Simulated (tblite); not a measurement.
Geometry relaxation, with input and output: CH8O3Si3 (part 1 of 4)

The run: geometry relaxation of CH8O3Si3, SMILES O=C[SiH2]O[SiH2]O[SiH3]. Method and program: GFN2-xTB geometry optimisation, gas phase (tblite 0.8.0).

It belongs to a series of runs on one base structure; here: H on Si replaced by CHO.

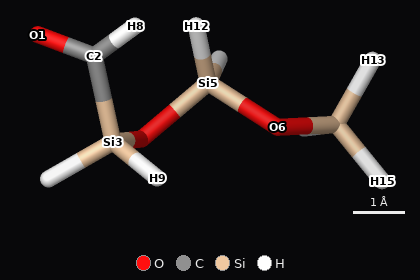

**Figure 1.** The structure as given in the input (stick view, seen at a tilt; atoms are numbered from 1 in the order of the input).

Input file:
```
{"job": {"kind": "relax", "xc": "GFN2-xTB", "basis": "xTB"}, "charge": 0, "multiplicity": 1}
O     -3.379200     1.809800    -0.392400
C     -2.602100     1.098100     0.198000
Si    -2.118400    -0.507700    -0.581600
O     -0.707100    -0.273100    -1.530400
Si     0.493700     0.464400    -0.513000
O      1.229900    -0.824600     0.356200
Si     2.924000    -0.807300    -0.000300
H     -2.164400     1.364300     1.177300
H     -2.013500    -1.589000     0.388500
H     -3.195900    -0.874300    -1.528900
H      1.513300     1.132700    -1.324800
H     -0.109900     1.427800     0.396500
H      3.501800     0.179800     0.942600
H      3.179600    -0.452400    -1.410600
H      3.443800    -2.140600     0.295400
```

The first line tells a small driver script what to run in tblite; the rest is the geometry in Å.

Command:
```bash
OMP_NUM_THREADS=1 python <driver script> task.json out
```

Output:
```
step      E/eV     max force
  0    -645.77395    3.050
  1    -646.16658    2.082
  2    -646.39207    1.636
  3    -646.46794    1.061
  4    -646.54420    0.844
  5    -646.62521    0.944
  6    -646.69841    0.896
  7    -646.81136    1.128
  8    -646.86670    0.756
  9    -646.91600    0.485
 10    -646.94865    0.493
 11    -646.99151    0.652
 12    -647.04498    0.683
 13    -647.10262    0.505
 14    -647.14345    0.346
 15    -647.16281    0.338
 16    -647.17413    0.252
 17    -647.18646    0.260
 18    -647.20220    0.355
 19    -647.21912    0.351
 20    -647.23322    0.355
 21    -647.24405    0.233
 22    -647.25390    0.236
 23    -647.26556    0.291
 24    -647.27962    0.269
 25    -647.28970    0.276
 26    -647.29650    0.241
 27    -647.30176    0.181
 28    -647.30665    0.151
 29    -647.31040    0.167
 30    -647.31364    0.171
 31    -647.31689    0.154
 32    -647.32066    0.156
 33    -647.32464    0.152
 34    -647.32779    0.171
 35    -647.33092    0.189
 36    -647.33450    0.167
 37    -647.33786    0.148
 38    -647.34038    0.139
 39    -647.34213    0.113
 40    -647.34358    0.099
 41    -647.34469    0.103
 42    -647.34550    0.062
 43    -647.34600    0.047
 44    -647.34657    0.055
 45    -647.34744    0.074
 46    -647.34865    0.092
 47    -647.34975    0.082
 48    -647.35046    0.048
 49    -647.35089    0.052
 50    -647.35129    0.053
 51    -647.35186    0.079
 52    -647.35266    0.092
 53    -647.35356    0.086
 54    -647.35430    0.078
 55    -647.35480    0.046
 56    -647.35521    0.054
 57    -647.35578    0.075
 58    -647.35683    0.131
 59    -647.35836    0.168
 60    -647.36062    0.133
 61    -647.36231    0.067
 62    -647.36280    0.078
 63    -647.36339    0.081
 64    -647.36436    0.086
 65    -647.36541    0.125
 66    -647.36646    0.070
 67    -647.36748    0.197
 68    -647.36811    0.182
 69    -647.36936    0.207
 70    -647.37065    0.171
 71    -647.37224    0.213
 72    -647.37370    0.200
 73    -647.37164    0.671
 74    -647.37542    0.075
 75    -647.37608    0.057
 76    -647.37678    0.391
 77    -647.37796    0.053
 78    -647.37866    0.057
 79    -647.37945    0.634
 80    -647.38211    0.146
 81    -647.38327    0.080
 82    -647.37632    1.122
 83    -647.38512    0.070
 84    -647.38610    0.067
 85    -647.38659    0.652
 86    -647.38881    0.101
 87    -647.38968    0.110
 88    -647.39296    0.279
 89    -647.39441    0.100
 90    -647.39564    0.063
 91    -647.39818    0.106
 92    -647.40016    0.151
 93    -647.40328    0.195
 94    -647.40620    0.149
 95    -647.40673    0.616
 96    -647.40926    0.116
 97    -647.41003    0.057
 98    -647.41051    0.128
 99    -647.41081    0.144
100    -647.41102    0.085
101    -647.41120    0.074
102    -647.41166    0.071
103    -647.41225    0.070
104    -647.41289    0.069
105    -647.41342    0.048
106    -647.41367    0.146
107    -647.41407    0.068
108    -647.41435    0.048
109    -647.41499    0.044
110    -647.41559    0.081
111    -647.41641    0.182
112    -647.41727    0.130
113    -647.41846    0.164
114    -647.41942    0.074
115    -647.41954    0.387
116    -647.42168    0.102
117    -647.42317    0.070
118    -647.42501    0.241
119    -647.42570    0.067
120    -647.42623    0.060
121    -647.42763    0.211
122    -647.42818    0.065
123    -647.42866    0.068
124    -647.42966    0.124
125    -647.43053    0.095
126    -647.43211    0.117
127    -647.43100    0.495
128    -647.43332    0.085
129    -647.43367    0.101
130    -647.43395    0.033
131    -647.43406    0.033
132    -647.43415    0.037
133    -647.43428    0.034
134    -647.43447    0.033
135    -647.43480    0.035
136    -647.43530    0.042
137    -647.43585    0.058
138    -647.43617    0.158
139    -647.43599    0.126
140    -647.43656    0.108
141    -647.43668    0.090
142    -647.43687    0.062
143    -647.43717    0.037
144    -647.43732    0.044
145    -647.43757    0.057
146    -647.43784    0.060
147    -647.43830    0.064
148    -647.43881    0.070
149    -647.43932    0.094
150    -647.43970    0.070
151    -647.43992    0.208
152    -647.44062    0.127
153    -647.44129    0.059
154    -647.44247    0.086
155    -647.44458    0.119
156    -647.44718    0.201
157    -647.45281    0.281
158    -647.45802    0.167
159    -647.46010    0.190
160    -647.46007    0.239
161    -647.46333    0.058
162    -647.46396    0.068
163    -647.46544    0.071
164    -647.46596    0.057
165    -647.46675    0.063
166    -647.46733    0.054
167    -647.46813    0.051
168    -647.46862    0.049
169    -647.46888    0.034
170    -647.46903    0.026
171    -647.46914    0.031
172    -647.46927    0.035
173    -647.46942    0.029
174    -647.46955    0.032
175    -647.46967    0.026
176    -647.46978    0.025
177    -647.46990    0.029
178    -647.47007    0.044
179    -647.47034    0.061
180    -647.47073    0.069
181    -647.47119    0.068
182    -647.47164    0.058
183    -647.47211    0.065
184    -647.47264    0.059
185    -647.47324    0.064
186    -647.47381    0.058
187    -647.47427    0.060
188    -647.47462    0.052
189    -647.47488    0.099
190    -647.47520    0.036
191    -647.47549    0.027
192    -647.47561    0.022
193    -647.47569    0.021
194    -647.47576    0.022
195    -647.47583    0.022
196    -647.47589    0.018
197    -647.47595    0.013
198    -647.47602    0.017
199    -647.47609    0.017
200    -647.47615    0.021
201    -647.47620    0.017
202    -647.47626    0.020
203    -647.47632    0.018
204    -647.47636    0.015
205    -647.47640    0.014
206    -647.47643    0.016
207    -647.47646    0.013
208    -647.47648    0.015
209    -647.47649    0.012
210    -647.47651    0.010
```

Trajectory as extended XYZ (Å, eV, eV/Å), 54 of the 211 frames kept, from step=0 to step=210:
```
15
Properties=species:S:1:pos:R:3:forces:R:3 step=0 energy=-645.77395
O    -3.3792    1.8098   -0.3924    0.1050   0.4170   0.4860
C    -2.6021    1.0981    0.1980   -0.4430   0.5270   0.0610
Si   -2.1184   -0.5077   -0.5816    0.7730  -1.7150  -2.2270
O    -0.7071   -0.2731   -1.5304   -0.0560   0.9230   2.8860
Si    0.4937    0.4644   -0.5130   -0.2560  -2.1040  -0.3730
O     1.2299   -0.8246    0.3562    1.0770   2.0900  -1.9430
Si    2.9240   -0.8073   -0.0003   -0.8290  -0.3440   0.7770
H    -2.1644    1.3643    1.1773   -0.2920   0.4430   0.1340
H    -2.0135   -1.5890    0.3885    0.2410   0.0360   0.1730
H    -3.1959   -0.8743   -1.5289    0.4930   0.2160   0.0530
H     1.5133    1.1327   -1.3248   -0.5960  -0.0530  -0.1590
H    -0.1099    1.4278    0.3965    0.2180  -0.1460   0.0770
H     3.5018    0.1798    0.9426   -0.1830  -0.1700  -0.3200
H     3.1796   -0.4524   -1.4106    0.0310  -0.1570   0.3660
H     3.4438   -2.1406    0.2954   -0.2850   0.0370   0.0100
15
Properties=species:S:1:pos:R:3:forces:R:3 step=4 energy=-646.54420
O    -3.3737    1.8432   -0.3589   -0.4820   0.6270  -0.2940
C    -2.6227    1.0908    0.1884    0.3020  -0.5460   0.4410
Si   -2.1161   -0.5747   -0.6385   -0.2970   0.1400   0.2350
O    -0.7069   -0.2383   -1.3916   -0.1220  -0.0530   0.2990
Si    0.4939    0.4387   -0.5236    0.0670   0.0160   0.0680
O     1.3002   -0.7349    0.2547    0.1090   0.1560  -0.2670
Si    2.9197   -0.8203    0.0282    0.3650  -0.0570  -0.0190
H    -2.1899    1.3891    1.1784   -0.1190  -0.0790  -0.1120
H    -1.9918   -1.5870    0.3947    0.1500  -0.1450   0.1290
H    -3.1768   -0.8694   -1.5624    0.0450  -0.0670  -0.5110
H     1.4519    1.1232   -1.3468   -0.1740   0.2060  -0.6200
H    -0.0790    1.3960    0.3934    0.1220   0.0520   0.3440
H     3.4890    0.1705    0.9243    0.0790   0.1160   0.0870
H     3.1837   -0.4698   -1.3692    0.1820  -0.0880   0.0870
H     3.4142   -2.1491    0.3014   -0.2260  -0.2790   0.1340
15
Properties=species:S:1:pos:R:3:forces:R:3 step=8 energy=-646.86670
O    -3.3832    1.9178   -0.3287    0.0520  -0.3520  -0.0760
C    -2.7021    1.0732    0.2094   -0.5280   0.5050  -0.1950
Si   -2.2281   -0.6067   -0.6004    0.1100  -0.0910  -0.2010
O    -0.7584   -0.2368   -1.2128   -0.0930   0.1300  -0.0130
Si    0.5222    0.5078   -0.5334   -0.1730  -0.1040  -0.1870
O     1.4154   -0.6618    0.1236   -0.1300  -0.0390   0.1690
Si    3.0345   -0.8487    0.0544   -0.2580   0.0200   0.0010
H    -2.2391    1.3766    1.1633    0.1850  -0.2530   0.3190
H    -1.9367   -1.6196    0.4267   -0.3510   0.0770  -0.1270
H    -3.1312   -0.8845   -1.7400    0.4160   0.0430   0.3560
H     1.3173    1.1688   -1.5581   -0.3190   0.0000  -0.1080
H    -0.0014    1.3792    0.5014    0.2790   0.0880   0.1300
H     3.5105    0.1976    0.9422    0.3060  -0.0470   0.1640
H     3.2629   -0.5105   -1.3288    0.5630  -0.0110  -0.3700
H     3.3129   -2.2444    0.3536   -0.0580   0.0340   0.1360
15
Properties=species:S:1:pos:R:3:forces:R:3 step=12 energy=-647.04498
O    -3.4213    1.9320   -0.3510   -0.0860   0.1200   0.2130
C    -2.7855    1.0875    0.2186    0.4540  -0.5020   0.0950
Si   -2.2633   -0.6050   -0.5816    0.0500   0.3190   0.1590
O    -0.7993   -0.2061   -1.1548    0.0890   0.1320  -0.1050
Si    0.5100    0.5311   -0.5540    0.0830   0.1620   0.1600
O     1.4328   -0.6297    0.0936    0.1170   0.1220  -0.1720
Si    3.0499   -0.8446    0.0454    0.1610   0.0240  -0.1350
H    -2.2527    1.3145    1.1929   -0.4450   0.1210  -0.3310
H    -2.0049   -1.6250    0.4181   -0.2580  -0.1350   0.1530
H    -3.0280   -0.8913   -1.7679   -0.1510  -0.1060  -0.1800
H     1.1715    1.1875   -1.6839   -0.2400  -0.1250   0.1680
H     0.1119    1.3877    0.5701    0.2150  -0.0430  -0.2200
H     3.5915    0.1769    0.9757   -0.0090  -0.3660  -0.2280
H     3.4371   -0.5436   -1.3592    0.0990  -0.1460   0.4570
H     3.2460   -2.2640    0.4105   -0.0780   0.4230  -0.0350
15
Properties=species:S:1:pos:R:3:forces:R:3 step=16 energy=-647.17413
O    -3.4556    1.9495   -0.3124   -0.1360  -0.0970  -0.0310
C    -2.8425    1.0609    0.2201   -0.0170   0.1020  -0.0250
Si   -2.3021   -0.5997   -0.5687    0.0140  -0.1380  -0.1130
O    -0.8314   -0.1456   -1.0597    0.0440  -0.0720  -0.0270
Si    0.5159    0.5873   -0.5634    0.0250   0.0360   0.0100
O     1.5062   -0.5534   -0.0082    0.0710  -0.0500  -0.1810
Si    3.1001   -0.8465    0.0265    0.0680  -0.0530   0.0580
H    -2.3446    1.2763    1.1881   -0.0090   0.0210   0.2220
H    -2.1181   -1.6477    0.4340   -0.2210   0.0350   0.0060
H    -2.9357   -0.9139   -1.8351   -0.1610  -0.0560   0.0260
H     0.9546    1.1895   -1.8051    0.1400   0.1190   0.0260
H     0.2790    1.3920    0.6182   -0.0300   0.2500  -0.0060
H     3.6762    0.0983    0.9732    0.1020   0.0570   0.0870
H     3.6434   -0.6111   -1.3042    0.0720  -0.0370  -0.0740
H     3.1501   -2.2279    0.4692    0.0380  -0.1170   0.0220
15
Properties=species:S:1:pos:R:3:forces:R:3 step=20 energy=-647.23322
O    -3.5139    1.9179   -0.2963   -0.0130  -0.0140  -0.0250
C    -2.8480    1.0603    0.2228   -0.1700  -0.2000   0.1280
Si   -2.3038   -0.6122   -0.5961   -0.0480   0.2490   0.2480
O    -0.8193   -0.1452   -1.0413    0.0450  -0.1320   0.1470
Si    0.5284    0.6177   -0.5629    0.0080   0.0380   0.0110
O     1.5597   -0.5362   -0.1085    0.0080   0.1300  -0.0030
Si    3.1448   -0.8602    0.0292    0.0250   0.0740  -0.0380
H    -2.4057    1.2744    1.2334   -0.0310  -0.0670  -0.1750
H    -2.2512   -1.6493    0.4466   -0.0430   0.1110  -0.1540
H    -2.9664   -0.9454   -1.8470   -0.0100   0.0190   0.0560
H     0.9246    1.2271   -1.8178    0.1310   0.1400   0.0280
H     0.3335    1.4779    0.6134    0.0080  -0.1410  -0.2690
H     3.7385    0.0692    0.9891   -0.0150   0.0110   0.0260
H     3.7433   -0.6552   -1.2861    0.0630  -0.0500  -0.0190
H     3.1310   -2.2328    0.4941    0.0420  -0.1690   0.0390
15
Properties=species:S:1:pos:R:3:forces:R:3 step=24 energy=-647.27962
O    -3.5646    1.8960   -0.2831   -0.1670   0.0340  -0.0060
C    -2.9119    1.0319    0.2439   -0.0390   0.2430  -0.1090
Si   -2.3275   -0.5864   -0.5859    0.0140  -0.1680  -0.0910
O    -0.8096   -0.1682   -0.9605   -0.0210  -0.0340   0.0990
Si    0.5439    0.6461   -0.5883    0.0770  -0.1260  -0.1700
O     1.6257   -0.4801   -0.1944    0.1480   0.0220   0.0670
Si    3.1881   -0.8745    0.0290   -0.0110  -0.1320   0.0050
H    -2.4627    1.2533    1.2378   -0.0070  -0.0570   0.1250
H    -2.3579   -1.6328    0.4281    0.0410  -0.0980   0.0730
H    -2.9691   -0.9557   -1.8417    0.0460   0.1270   0.0460
H     0.9059    1.2890   -1.8376    0.0350   0.0640  -0.0360
H     0.3883    1.5107    0.5675   -0.0690   0.0390   0.0520
H     3.7835    0.0460    1.0056   -0.0770  -0.0590  -0.0400
H     3.8492   -0.7080   -1.2688    0.0020  -0.0780   0.0840
H     3.1146   -2.2594    0.5208    0.0290   0.2240  -0.1010
15
Properties=species:S:1:pos:R:3:forces:R:3 step=28 energy=-647.30665
O    -3.6420    1.8982   -0.2642   -0.0870  -0.0070   0.0230
C    -2.9709    1.0371    0.2416    0.0720  -0.0340  -0.0030
Si   -2.3496   -0.5901   -0.5799    0.0330   0.1040   0.1040
O    -0.8052   -0.1806   -0.8460    0.0760  -0.0670  -0.0180
Si    0.5676    0.6620   -0.6278   -0.0310   0.0730   0.0850
O     1.7183   -0.4086   -0.2829   -0.0810  -0.0130  -0.0390
Si    3.2318   -0.8977    0.0271    0.0460   0.1220  -0.0340
H    -2.5302    1.2241    1.2552   -0.0980   0.0210  -0.0670
H    -2.4389   -1.6432    0.4302    0.0580  -0.0320   0.0050
H    -2.9478   -0.9430   -1.8585    0.0440   0.0990  -0.0170
H     0.8521    1.3417   -1.8841   -0.0240  -0.0840   0.0120
H     0.4472    1.5296    0.5412   -0.0490  -0.0270  -0.0560
H     3.8147    0.0083    1.0128   -0.0010   0.0310   0.0740
H     3.9632   -0.7787   -1.2285    0.0540  -0.0820  -0.0670
H     3.0852   -2.2511    0.5363   -0.0120  -0.1040  -0.0030
15
Properties=species:S:1:pos:R:3:forces:R:3 step=32 energy=-647.32066
O    -3.6905    1.8921   -0.2548    0.0220  -0.0790  -0.0060
C    -2.9829    1.0486    0.2333   -0.1300  -0.0340   0.0480
Si   -2.3410   -0.5763   -0.5603    0.0420  -0.0670  -0.1040
O    -0.7850   -0.2083   -0.8162   -0.0060  -0.0390  -0.0150
Si    0.5705    0.6661   -0.6329    0.0230  -0.0720  -0.0080
O     1.7341   -0.3943   -0.3032    0.0810  -0.0180  -0.0200
Si    3.2459   -0.8891    0.0198   -0.0190  -0.1020   0.0400
H    -2.5675    1.2211    1.2531    0.0010   0.1260   0.0700
H    -2.4386   -1.6535    0.4307    0.0350   0.0860  -0.0360
H    -2.9283   -0.9011   -1.8545    0.0400   0.0710   0.0250
H     0.8454    1.3403   -1.8905   -0.0320  -0.0520  -0.0480
H     0.4370    1.5324    0.5222   -0.0390   0.1000   0.1130
H     3.8134    0.0053    1.0303   -0.0140   0.0030  -0.0280
H     3.9997   -0.8212   -1.2314   -0.0070  -0.0060   0.0200
H     3.0833   -2.2540    0.5267    0.0060   0.0830  -0.0500
15
Properties=species:S:1:pos:R:3:forces:R:3 step=36 energy=-647.33450
O    -3.7525    1.8671   -0.2454   -0.0700  -0.0930  -0.1200
C    -3.0272    1.0416    0.2454    0.0940  -0.0070   0.0800
Si   -2.3299   -0.5698   -0.5571   -0.0280   0.1360   0.0700
O    -0.7596   -0.2407   -0.7606    0.0220   0.0440   0.0040
Si    0.5823    0.6687   -0.6352    0.0120   0.0480   0.0320
O     1.7884   -0.3616   -0.3629   -0.0140   0.0620   0.0070
Si    3.2717   -0.8987    0.0179    0.0140   0.0500  -0.0580
H    -2.6257    1.2461    1.2674    0.0170  -0.0210   0.0400
H    -2.4458   -1.6461    0.4252    0.0080  -0.0030  -0.0050
H    -2.8955   -0.8429   -1.8659   -0.0090   0.0110  -0.0740
H     0.8033    1.3257   -1.9190   -0.0400  -0.0700   0.0670
H     0.4385    1.5559    0.5204    0.0360  -0.0850  -0.0950
H     3.8185   -0.0056    1.0413    0.0040  -0.0120  -0.0480
H     4.0613   -0.8813   -1.2151   -0.0210   0.0380   0.0500
H     3.0679   -2.2504    0.5160   -0.0240  -0.0970   0.0490
```

Time and hardware: the GFN2-xTB geometry optimisation behind this (15 atoms in its input) took 5.2 s of wall time on one thread of Intel Xeon at 2.5 GHz, with a peak memory of 0.18 GiB. The host was shared with other jobs, which can slow a run.
